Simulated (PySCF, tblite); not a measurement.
# C4H5F: bond homolysis, part 2 of 3

tblite 0.8.0 and PySCF 2.14.0. Atoms count from 0. Earlier steps stand in the parts before.

### Step 9. Optimising the geometry at PBE0-D3(BJ)/def2-SVP

This step treats C₄H₅ radical, labelled `[CH]=C1CC1` (the label fixes atoms and charge, not where charge and spin sit).

What the job is given:

```
{"job": {"xc": "PBE0", "basis": "def2-SVP", "d3": "d3bj", "grid": 1, "kind": "geom"}, "charge": 0, "multiplicity": 2}
C      1.565000    -0.393851    -0.050812
C      0.328941    -0.141554    -0.041351
C     -1.111549    -0.529637    -0.301256
C     -0.762110     0.816613     0.258541
H      2.290001    -1.128203    -0.290336
H     -1.540500    -1.274309     0.352834
H     -1.417850    -0.603181    -1.334298
H     -0.854966     1.680453    -0.384708
H     -0.979953     1.015537     1.298560
```

Standard output:

```text
step   0  E = -154.98261523  max force = 0.052353
step   1  E = -154.98557930  max force = 0.003770
step   2  E = -154.98561657  max force = 0.000611
step   3  E = -154.98561818  max force = 0.000194
optimisation converged
```

Run time: 9.3 s. Hardware: 1 thread of Arm Neoverse V2, shared host.

Along the way:

```csv
step,energy from step 0 (eV),largest force component (eV/Å)
0,0.0000,2.6921
1,-0.0807,0.1939
2,-0.0817,0.0314
3,-0.0817,0.0100
```

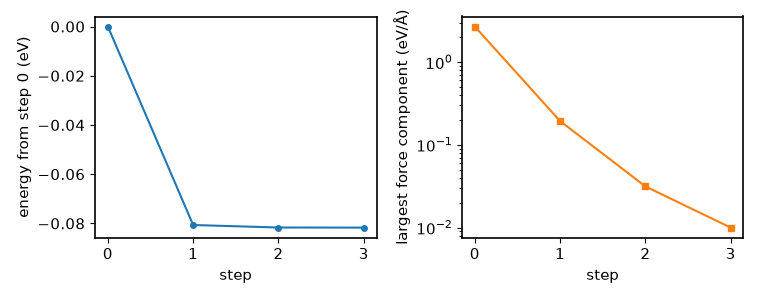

Energy and force, step by step.

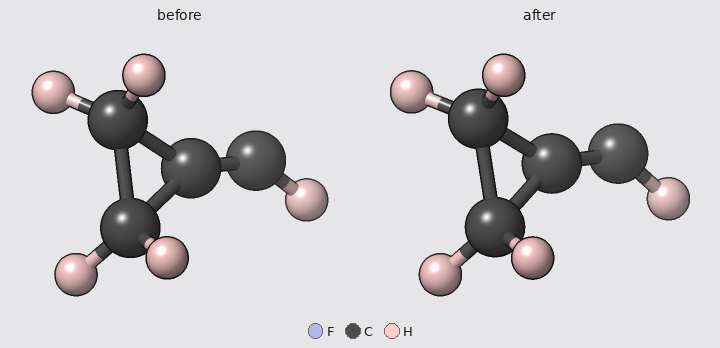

The geometry before (left) and after (right).

Close pairs (by a distance rule), those that changed most:

```csv
bond,before (Å),after (Å),change (Å)
C0–C1,1.262,1.295,+0.034
C0–H4,1.059,1.089,+0.029
C1–C2,1.514,1.487,-0.027
C2–H5,1.080,1.095,+0.015
C2–H6,1.080,1.095,+0.015
C3–H7,1.081,1.095,+0.014
C3–H8,1.081,1.095,+0.014
C2–C3,1.499,1.512,+0.012
```

The end geometry stands in the next job.

```csv
at the end point,value
point group (found at 0.08 Å tolerance),Cs
"rotational constants (GHz, main isotopes)","20.929, 7.233, 5.797"
dipole moment (D),1.10
⟨S²⟩,0.766
```

### Step 10. Harmonic vibrations (C4H5 radical): PBE0-D3(BJ)/def2-SVP

What the job is given:

```
{"job": {"xc": "PBE0", "basis": "def2-SVP", "d3": "d3bj", "grid": 2, "kind": "hessian"}, "charge": 0, "multiplicity": 2}
C      1.596989    -0.331569    -0.022729
C      0.322837    -0.099029    -0.024520
C     -1.064061    -0.554138    -0.310516
C     -0.794594     0.819724     0.259883
H      2.282220    -1.133273    -0.292297
H     -1.493574    -1.316709     0.347700
H     -1.365930    -0.633196    -1.360222
H     -0.920903     1.687145    -0.396929
H     -1.048448     1.003924     1.309350
```

Standard output:

```text
coarse grid: 7448 points
cycle   1  E = -154.9382112478  dE =  4.855e-01  |g| = 1.683e-01  |ddm| = 2.248e+00
cycle   2  E = -154.9492221755  dE = -1.101e-02  |g| = 1.369e-01  |ddm| = 4.427e-01
cycle   3  E = -154.9604481470  dE = -1.123e-02  |g| = 2.265e-02  |ddm| = 2.201e-01
cycle   4  E = -154.9609451253  dE = -4.970e-04  |g| = 1.401e-02  |ddm| = 4.989e-02
cycle   5  E = -154.9610990498  dE = -1.539e-04  |g| = 7.630e-03  |ddm| = 2.188e-02
cycle   6  E = -154.9611680436  dE = -6.899e-05  |g| = 4.228e-03  |ddm| = 1.679e-02
cycle   7  E = -154.9611953069  dE = -2.726e-05  |g| = 2.424e-03  |ddm| = 8.408e-03
cycle   8  E = -154.9612144700  dE = -1.916e-05  |g| = 8.546e-04  |ddm| = 9.983e-03
cycle   9  E = -154.9612186003  dE = -4.130e-06  |g| = 2.238e-04  |ddm| = 6.447e-03
final grid: 71696 points
cycle  10  E = -154.9856071413  dE = -1.440e-05  |g| = 3.593e-03  |ddm| = 1.150e-02
cycle  11  E = -154.9856041444  dE =  2.997e-06  |g| = 4.384e-03  |ddm| = 8.063e-03
cycle  12  E = -154.9856138912  dE = -9.747e-06  |g| = 1.028e-03  |ddm| = 4.544e-03
cycle  13  E = -154.9856144818  dE = -5.906e-07  |g| = 5.600e-05  |ddm| = 1.112e-03
cycle  14  E = -154.9856144873  dE = -5.492e-09  |g| = 2.887e-05  |ddm| = 1.545e-04
cycle  15  E = -154.9856144889  dE = -1.564e-09  |g| = 1.969e-05  |ddm| = 8.812e-05
cycle  16  E = -154.9856144895  dE = -6.266e-10  |g| = 8.457e-06  |ddm| = 4.971e-05
cycle  17  E = -154.9856144897  dE = -2.522e-10  |g| = 3.449e-06  |ddm| = 3.546e-05
cycle  18  E = -154.9856144898  dE = -7.083e-11  |g| = 1.271e-06  |ddm| = 2.352e-05
converged SCF energy = -154.9856144898

mode    cm-1
  1     300.3
  2     336.0
  3     657.6
  4     764.5
  5     765.4
  6     803.8
  7     843.7
  8     939.8
  9    1035.6
 10    1055.2
 11    1059.4
 12    1131.0
 13    1164.0
 14    1413.4
 15    1446.2
 16    1840.0
 17    3131.9
 18    3134.4
 19    3225.5
 20    3236.4
 21    3287.0
ZPE 188.838  H(298)-E 202.543  G(298)-E 118.955 kJ/mol  S 280.36 J/(mol K)
```

It took 1.7 min on 1 thread of Arm Neoverse V2, shared host; peak memory 1.4 GiB.

Zero-point energy 188.84 kJ/mol (xTB gave 184.15).

### Step 11. Single point (C4H5 radical): M06-2X/def2-TZVP

Geometry: PBE0-D3(BJ)/def2-SVP.

The job, as its differences from that of step 10:

```diff
@@ -1,2 +1,2 @@
-{"job": {"xc": "PBE0", "basis": "def2-SVP", "d3": "d3bj", "grid": 2, "kind": "hessian"}, "charge": 0, "multiplicity": 2}
+{"job": {"kind": "sp", "xc": "M06-2X", "basis": "def2-TZVP", "grid": 3}, "charge": 0, "multiplicity": 2}
 C      1.596989    -0.331569    -0.022729
```

Standard output:

```text
coarse grid: 33080 points
cycle   1  E = -155.2382416096  dE =  7.003e-01  |g| = 1.670e-01  |ddm| = 1.658e+00
cycle   2  E = -155.2552886898  dE = -1.705e-02  |g| = 9.775e-02  |ddm| = 3.889e-01
cycle   3  E = -155.2606632716  dE = -5.375e-03  |g| = 4.113e-02  |ddm| = 2.396e-01
cycle   4  E = -155.2621052913  dE = -1.442e-03  |g| = 2.286e-02  |ddm| = 5.713e-02
cycle   5  E = -155.2625520860  dE = -4.468e-04  |g| = 9.796e-03  |ddm| = 3.540e-02
cycle   6  E = -155.2627485821  dE = -1.965e-04  |g| = 4.576e-03  |ddm| = 3.086e-02
cycle   7  E = -155.2627935074  dE = -4.493e-05  |g| = 2.204e-03  |ddm| = 1.508e-02
cycle   8  E = -155.2628022546  dE = -8.747e-06  |g| = 6.620e-04  |ddm| = 6.043e-03
final grid: 105512 points
cycle   9  E = -155.2635032976  dE = -7.026e-06  |g| = 9.161e-04  |ddm| = 1.401e-02
cycle  10  E = -155.2635036955  dE = -3.979e-07  |g| = 8.731e-04  |ddm| = 2.059e-03
cycle  11  E = -155.2635041122  dE = -4.167e-07  |g| = 2.772e-04  |ddm| = 7.544e-04
cycle  12  E = -155.2635042409  dE = -1.287e-07  |g| = 1.629e-04  |ddm| = 5.074e-04
cycle  13  E = -155.2635042954  dE = -5.451e-08  |g| = 7.070e-05  |ddm| = 3.641e-04
cycle  14  E = -155.2635043154  dE = -1.996e-08  |g| = 3.128e-05  |ddm| = 2.991e-04
cycle  15  E = -155.2635043170  dE = -1.647e-09  |g| = 1.062e-05  |ddm| = 8.273e-05
converged SCF energy = -155.2635043170
```

Wall time 21 s (1 thread of Arm Neoverse V2, shared host); peak memory 0.76 GiB.

### Step 12. Optimising the geometry with GFN2-xTB

This step treats C4H4F radical, labelled `F/C=C1/[CH]C1` (the label fixes atoms and charge, not where charge and spin sit).

What the job is given:

```
{"job": {"kind": "relax", "xc": "GFN2-xTB", "basis": "xTB"}, "charge": 0, "multiplicity": 2}
F      2.545200     0.564400     0.392800
C      1.615900    -0.310600    -0.039600
C      0.349800    -0.081100    -0.008200
C     -1.022400    -0.536900    -0.314800
C     -0.774000     0.836000     0.284700
H      2.066900    -1.258500    -0.364000
H     -1.340700    -0.624100    -1.349900
H     -0.907500     1.709900    -0.382800
H     -1.028100     1.019000     1.318500
```

Standard output:

```text
step      E/eV     max force
  0    -412.78082    3.682
  1    -412.89766    3.303
  2    -413.00502    0.883
  3    -413.03668    0.650
  4    -413.06541    0.677
  5    -413.10841    0.706
  6    -413.13759    0.499
  7    -413.15368    0.360
  8    -413.17752    0.574
  9    -413.19898    0.674
 10    -413.21526    0.374
 11    -413.22219    0.372
 12    -413.22709    0.246
 13    -413.23171    0.249
 14    -413.23861    0.202
 15    -413.24098    0.148
 16    -413.24316    0.152
 17    -413.24462    0.125
 18    -413.24580    0.130
 19    -413.24726    0.139
 20    -413.24924    0.188
 21    -413.25185    0.217
 22    -413.25391    0.163
 23    -413.25554    0.109
 24    -413.25640    0.085
 25    -413.25688    0.074
 26    -413.25712    0.042
 27    -413.25725    0.033
 28    -413.25732    0.022
 29    -413.25736    0.022
 30    -413.25740    0.020
 31    -413.25743    0.021
 32    -413.25747    0.025
 33    -413.25752    0.019
 34    -413.25755    0.013
 35    -413.25757    0.008
```

Along the way: (not every step is listed)

```csv
step,energy from step 0 (eV),largest force (eV/Å)
0,0.0000,3.6816
1,-0.1168,3.3029
2,-0.2242,0.8825
3,-0.2559,0.6500
4,-0.2846,0.6768
5,-0.3276,0.7057
6,-0.3568,0.4988
7,-0.3729,0.3597
8,-0.3967,0.5745
10,-0.4344,0.3738
12,-0.4463,0.2456
14,-0.4578,0.2024
16,-0.4623,0.1516
18,-0.4650,0.1296
20,-0.4684,0.1879
22,-0.4731,0.1635
24,-0.4756,0.0852
26,-0.4763,0.0422
28,-0.4765,0.0221
30,-0.4766,0.0197
31,-0.4766,0.0214
32,-0.4767,0.0255
33,-0.4767,0.0185
34,-0.4767,0.0127
35,-0.4767,0.0081
```

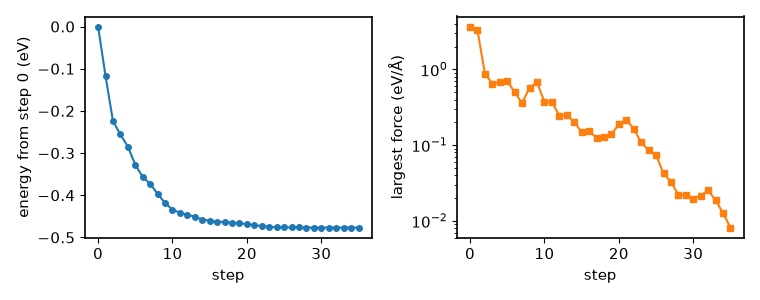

Energy and largest force along the relaxation.

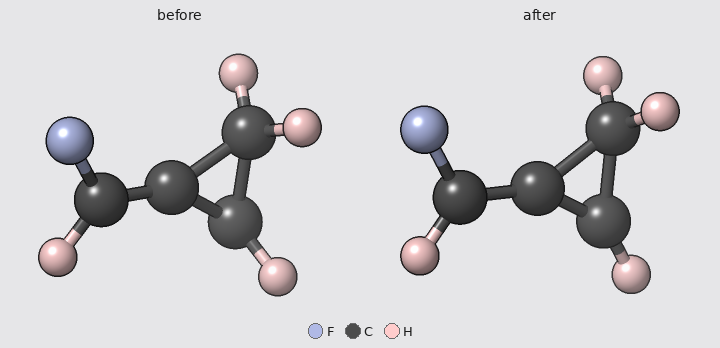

Before and after, at one scale.

Close pairs (by a distance rule), those that changed most:

```csv
bond,before (Å),after (Å),change (Å)
C2–C3,1.478,1.357,-0.121
C1–C2,1.287,1.340,+0.053
C3–C4,1.519,1.477,-0.041
C3–H6,1.086,1.059,-0.027
C4–H7,1.108,1.086,-0.022
C1–H5,1.099,1.078,-0.020
C2–C4,1.480,1.499,+0.019
C4–H8,1.080,1.086,+0.006
```

The next job starts from the end point, and lists it.

### Step 13. Vibrational analysis with GFN2-xTB

What the job is given:

```
{"job": {"kind": "ir", "xc": "GFN2-xTB", "basis": "xTB"}, "charge": 0, "multiplicity": 2}
F      2.502589     0.485674     0.607889
C      1.654266    -0.329920    -0.050105
C      0.347325    -0.045763    -0.134944
C     -0.910103    -0.338831    -0.552915
C     -0.753058     0.906333     0.226000
H      2.145041    -1.193687    -0.469468
H     -1.573016    -0.984089    -1.068478
H     -0.807403     1.868034    -0.275383
H     -1.100576     0.950141     1.254050
```

Standard output:

```text
mode    cm-1     km/mol
  1     187.3      2.56
  2     221.9      0.31
  3     324.8      2.70
  4     371.4     24.43
  5     541.7     10.52
  6     620.1     12.74
  7     779.5      2.84
  8     910.5      0.42
  9     945.4      0.08
 10     985.8      1.57
 11    1041.6      0.60
 12    1080.1    164.82
 13    1142.3     15.32
 14    1204.5      6.13
 15    1321.1     94.11
 16    1448.4      9.30
 17    1743.2     41.57
 18    2983.9     28.15
 19    3005.5     29.53
 20    3086.8     20.64
 21    3261.2      3.70
ZPE 162.734  H(298)-E 179.254  G(298)-E 87.406 kJ/mol  S 308.06 J/(mol K)
```

Which atoms move in the most intense modes:

```csv
cm⁻¹,km/mol,atoms
371,24.4,"H6 51 %, C3 15 %, C1 13 %"
1080,164.8,"C1 33 %, F0 26 %"
1142,15.3,"C4 43 %, C3 30 %, C2 16 %"
1321,94.1,"C1 45 %, C3 25 %, H5 15 %"
1743,41.6,"C2 63 %, C1 15 %, C3 12 %"
2984,28.1,"H8 49 %, H7 42 %"
3006,29.5,"H7 52 %, H8 45 %"
3087,20.6,H5 93 %
```

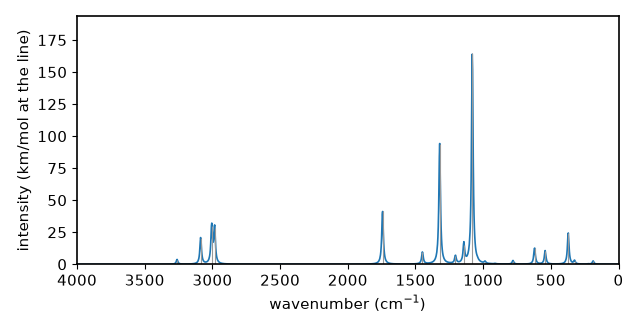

The infrared spectrum from these modes, unscaled. Lines are broadened to a width of 14 cm⁻¹ (Lorentzian).

### Step 14. Relaxing the molecule at PBE0-D3(BJ)/def2-SVP

This step treats C₄H₄F radical, labelled `F/C=C1/[CH]C1` (the label fixes atoms and charge, not where charge and spin sit).

The job, as its differences from that of step 13:

```diff
@@ -1,2 +1,2 @@
-{"job": {"kind": "ir", "xc": "GFN2-xTB", "basis": "xTB"}, "charge": 0, "multiplicity": 2}
+{"job": {"xc": "PBE0", "basis": "def2-SVP", "d3": "d3bj", "grid": 1, "kind": "geom"}, "charge": 0, "multiplicity": 2}
 F      2.502589     0.485674     0.607889
```

Standard output:

```text
step   0  E = -254.07068621  max force = 0.019944
step   1  E = -254.06985205  max force = 0.010226
step   2  E = -254.07086460  max force = 0.011549
step   3  E = -254.07175756  max force = 0.005288
step   4  E = -254.07197758  max force = 0.002014
step   5  E = -254.07200863  max force = 0.001769
step   6  E = -254.07205774  max force = 0.002000
step   7  E = -254.07210160  max force = 0.001666
step   8  E = -254.07215753  max force = 0.001082
step   9  E = -254.07218359  max force = 0.000654
step  10  E = -254.07219132  max force = 0.000649
step  11  E = -254.07219549  max force = 0.000849
step  12  E = -254.07220198  max force = 0.000882
step  13  E = -254.07220678  max force = 0.001029
step  14  E = -254.07221244  max force = 0.000979
step  15  E = -254.07222085  max force = 0.001222
step  16  E = -254.07222753  max force = 0.001512
step  17  E = -254.07223376  max force = 0.001443
step  18  E = -254.07223972  max force = 0.001114
step  19  E = -254.07224506  max force = 0.000594
step  20  E = -254.07224741  max force = 0.000221
optimisation converged
```

Run time: 62 s. Hardware: 1 thread of Arm Neoverse V2, shared host.

The steps of the relaxation: (the energy doesn't fall at every step)

```csv
step,energy from step 0 (eV),largest force component (eV/Å)
0,0.0000,1.0256
1,0.0227,0.5258
2,-0.0049,0.5939
3,-0.0292,0.2719
4,-0.0351,0.1036
5,-0.0360,0.0910
6,-0.0373,0.1028
7,-0.0385,0.0857
8,-0.0400,0.0556
9,-0.0407,0.0336
10,-0.0410,0.0334
11,-0.0411,0.0437
12,-0.0412,0.0454
13,-0.0414,0.0529
14,-0.0415,0.0503
15,-0.0418,0.0628
16,-0.0419,0.0778
17,-0.0421,0.0742
18,-0.0423,0.0573
19,-0.0424,0.0305
20,-0.0425,0.0114
```

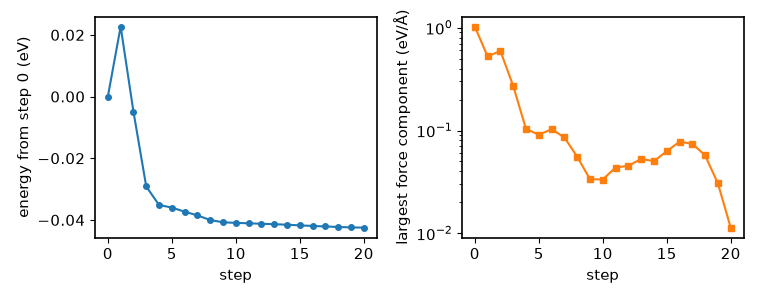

Energy and largest force along the relaxation.

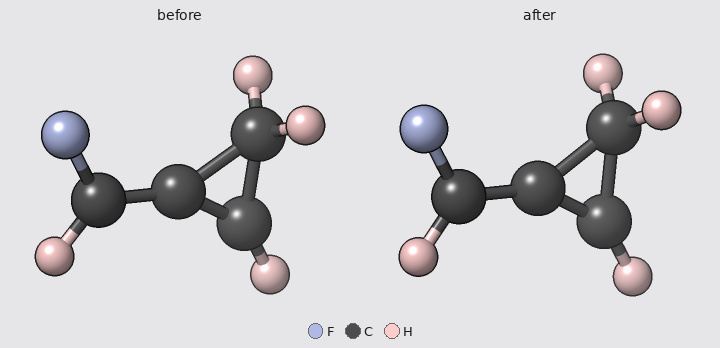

Before and after, at one scale.

Close pairs (by a distance rule), those that changed most:

```csv
bond,before (Å),after (Å),change (Å)
C3–H6,1.059,1.085,+0.026
F0–C1,1.348,1.328,-0.021
C1–C2,1.340,1.358,+0.018
C4–H7,1.086,1.102,+0.016
C4–H8,1.086,1.101,+0.015
C1–H5,1.078,1.093,+0.014
C3–C4,1.477,1.483,+0.006
C2–C3,1.357,1.352,-0.006
```

The next job starts from the end point, and lists it.

```csv
at the end point,value
point group (found at 0.08 Å tolerance),Cs
"rotational constants (GHz, main isotopes)","16.470, 3.358, 2.843"
dipole moment (D),1.37
⟨S²⟩,0.787
```

### Step 15. Harmonic vibrations (C4H4F radical, F/C=C1/[CH]C1): PBE0-D3(BJ)/def2-SVP

What the job is given:

```
{"job": {"xc": "PBE0", "basis": "def2-SVP", "d3": "d3bj", "grid": 2, "kind": "hessian"}, "charge": 0, "multiplicity": 2}
F      2.482152     0.482976     0.645125
C      1.682364    -0.271235    -0.099277
C      0.347703    -0.028385    -0.158952
C     -0.893979    -0.313129    -0.610477
C     -0.777774     0.839165     0.315747
H      2.198481    -1.072484    -0.633398
H     -1.551120    -0.932180    -1.212569
H     -0.857541     1.866313    -0.074036
H     -1.120077     0.742137     1.358193
```

Standard output:

```text
coarse grid: 7912 points
cycle   1  E = -253.9907629766  dE =  7.695e-01  |g| = 3.217e-01  |ddm| = 2.276e+00
cycle   2  E = -253.9564055305  dE =  3.436e-02  |g| = 4.473e-01  |ddm| = 6.643e-01
cycle   3  E = -254.0342482178  dE = -7.784e-02  |g| = 4.953e-02  |ddm| = 4.082e-01
cycle   4  E = -254.0354288089  dE = -1.181e-03  |g| = 3.363e-02  |ddm| = 8.854e-02
cycle   5  E = -254.0361386592  dE = -7.099e-04  |g| = 9.385e-03  |ddm| = 4.464e-02
cycle   6  E = -254.0362584138  dE = -1.198e-04  |g| = 4.815e-03  |ddm| = 2.134e-02
cycle   7  E = -254.0362864824  dE = -2.807e-05  |g| = 2.250e-03  |ddm| = 1.183e-02
cycle   8  E = -254.0362905674  dE = -4.085e-06  |g| = 1.028e-03  |ddm| = 4.568e-03
final grid: 77928 points
cycle   9  E = -254.0722094203  dE = -1.532e-05  |g| = 3.365e-03  |ddm| = 1.217e-02
cycle  10  E = -254.0722095575  dE = -1.372e-07  |g| = 3.513e-03  |ddm| = 6.829e-03
cycle  11  E = -254.0722155194  dE = -5.962e-06  |g| = 6.020e-04  |ddm| = 3.521e-03
cycle  12  E = -254.0722156487  dE = -1.293e-07  |g| = 7.245e-05  |ddm| = 6.218e-04
cycle  13  E = -254.0722156521  dE = -3.384e-09  |g| = 4.984e-05  |ddm| = 1.482e-04
cycle  14  E = -254.0722156538  dE = -1.766e-09  |g| = 1.887e-05  |ddm| = 7.392e-05
cycle  15  E = -254.0722156543  dE = -4.479e-10  |g| = 1.030e-05  |ddm| = 5.061e-05
cycle  16  E = -254.0722156544  dE = -1.053e-10  |g| = 4.337e-06  |ddm| = 2.074e-05
cycle  17  E = -254.0722156544  dE = -2.217e-11  |g| = 7.792e-07  |ddm| = 1.155e-05
converged SCF energy = -254.0722156544

mode    cm-1
  1     193.3
  2     234.6
  3     309.0
  4     452.6
  5     574.5
  6     700.8
  7     757.5
  8     948.6
  9     986.2
 10    1024.8
 11    1069.5
 12    1129.9
 13    1182.9
 14    1272.0
 15    1394.0
 16    1475.0
 17    1678.2
 18    3063.0
 19    3140.9
 20    3233.7
 21    3318.3
ZPE 168.310  H(298)-E 184.375  G(298)-E 93.286 kJ/mol  S 305.51 J/(mol K)
```

Run time: 2.4 min. Hardware: 1 thread of Arm Neoverse V2, shared host; peak memory 1.5 GiB.

Zero-point energy 168.31 kJ/mol (xTB gave 162.73).

### Step 16. Single point (C4H4F radical, F/C=C1/[CH]C1): M06-2X/def2-TZVP

Geometry: PBE0-D3(BJ)/def2-SVP.

The job, as its differences from that of step 15:

```diff
@@ -1,2 +1,2 @@
-{"job": {"xc": "PBE0", "basis": "def2-SVP", "d3": "d3bj", "grid": 2, "kind": "hessian"}, "charge": 0, "multiplicity": 2}
+{"job": {"kind": "sp", "xc": "M06-2X", "basis": "def2-TZVP", "grid": 3}, "charge": 0, "multiplicity": 2}
 F      2.482152     0.482976     0.645125
```

Standard output:

```text
coarse grid: 35912 points
cycle   1  E = -254.4829615217  dE =  1.005e+00  |g| = 3.176e-01  |ddm| = 1.695e+00
cycle   2  E = -254.4828663354  dE =  9.519e-05  |g| = 3.585e-01  |ddm| = 4.646e-01
cycle   3  E = -254.5267683436  dE = -4.390e-02  |g| = 3.741e-02  |ddm| = 2.249e-01
cycle   4  E = -254.5276330617  dE = -8.647e-04  |g| = 2.394e-02  |ddm| = 5.378e-02
cycle   5  E = -254.5279851456  dE = -3.521e-04  |g| = 8.214e-03  |ddm| = 2.482e-02
cycle   6  E = -254.5280850552  dE = -9.991e-05  |g| = 3.171e-03  |ddm| = 1.571e-02
cycle   7  E = -254.5281059545  dE = -2.090e-05  |g| = 1.795e-03  |ddm| = 1.060e-02
cycle   8  E = -254.5281078576  dE = -1.903e-06  |g| = 3.806e-04  |ddm| = 2.061e-03
final grid: 109968 points
cycle   9  E = -254.5289358262  dE = -6.977e-06  |g| = 1.163e-03  |ddm| = 1.464e-02
cycle  10  E = -254.5289359157  dE = -8.948e-08  |g| = 1.145e-03  |ddm| = 2.009e-03
cycle  11  E = -254.5289363827  dE = -4.670e-07  |g| = 1.273e-04  |ddm| = 7.535e-04
cycle  12  E = -254.5289363940  dE = -1.130e-08  |g| = 6.041e-05  |ddm| = 2.434e-04
cycle  13  E = -254.5289363960  dE = -1.963e-09  |g| = 2.297e-05  |ddm| = 6.592e-05
converged SCF energy = -254.5289363960
```

It took 22 s on 1 thread of Arm Neoverse V2, shared host; peak memory 0.83 GiB.

(Part 2 of 3 ends here.)
